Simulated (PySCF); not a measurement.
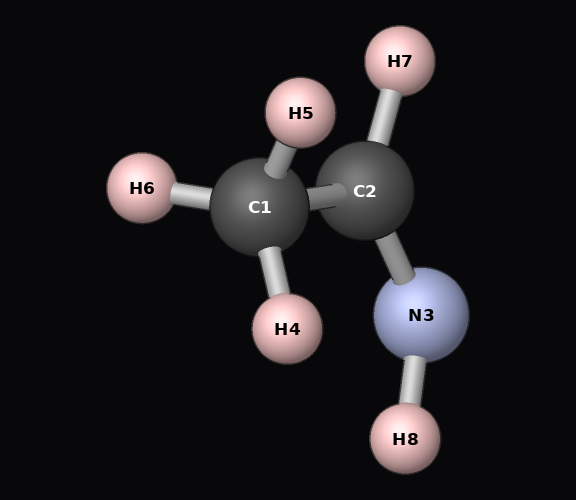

The questions are on isotropic NMR shieldings of the H atoms. Geometry: a frame of a GFN2-xTB molecular-dynamics simulation, not a minimum. Level of theory: GIAO PBE0/pcSseg-1 NMR shielding, non-relativistic, gas phase (PySCF 2.14.0).

> Which H atom is the most shielded (lowest chemical shift)?

H6 (30.57 ppm).

> Which H atom is the least shielded (highest chemical shift)?

H8 (17.67 ppm).

> How wide is the range of H shifts?

12.90 ppm.

List the isotropic NMR shieldings of the H atoms.

| atom | σ (ppm) |
| --- | --- |
| H4 | 29.28 |
| H5 | 30.23 |
| H6 | 30.57 |
| H7 | 21.84 |
| H8 | 17.67 |

Timing: the PBE0/pcSseg-1 NMR shielding run behind this (8 atoms in its input) took 5.9 s (wall time) on one thread of Intel Xeon at 2.5 GHz, with a peak memory of 0.44 GiB. The host was shared with other jobs, which can slow a run.
